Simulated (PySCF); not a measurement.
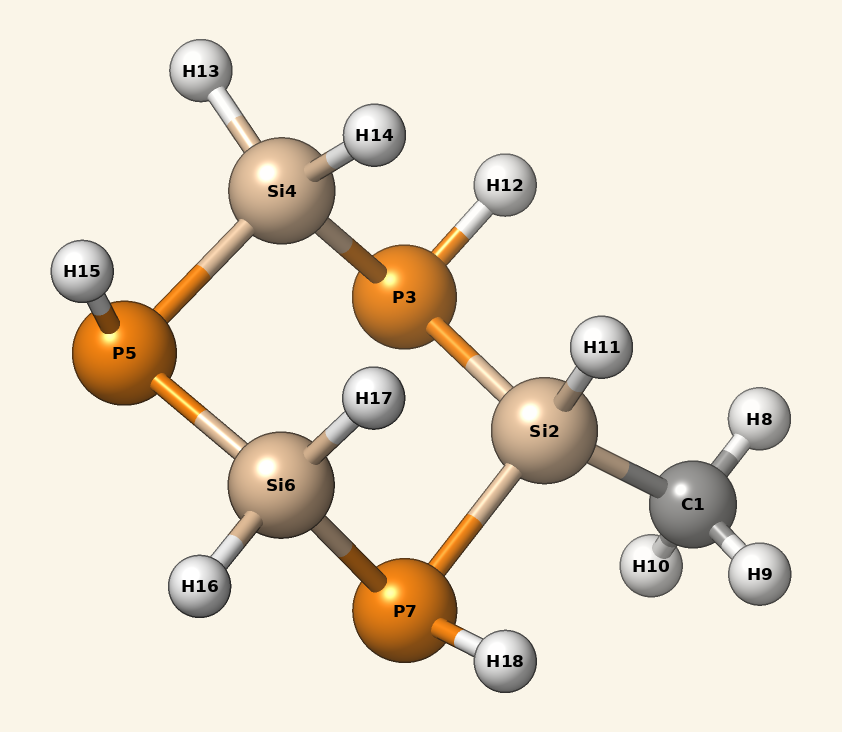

The computed structure is the end point of a PBE0-D3(BJ)/def2-SVP optimisation. No frequency run is at hand to confirm it as a minimum. Properties computed with B3LYP/pcJ-1 indirect spin-spin coupling, non-relativistic, gas phase (PySCF 2.14.0). Isotopes: 13C, 1H, 31P, 29Si.

Give the spin–spin coupling constants of these pairs, with the number of bonds between them: P5/Si6, C1/P7, P3/Si6, P7/H10.

| pair | bonds apart | J (Hz) |
| --- | --- | --- |
| P5, Si6 | 1 | 75.5 |
| C1, P7 | 2 | 11.6 |
| P3, Si6 | 3 | 4.2 |
| P7, H10 | 3 | 1.6 |

Cost: the B3LYP/pcJ-1 indirect spin-spin coupling run behind this (18 atoms in its input) took 4.1 min (wall time) on one thread (processor not recorded).
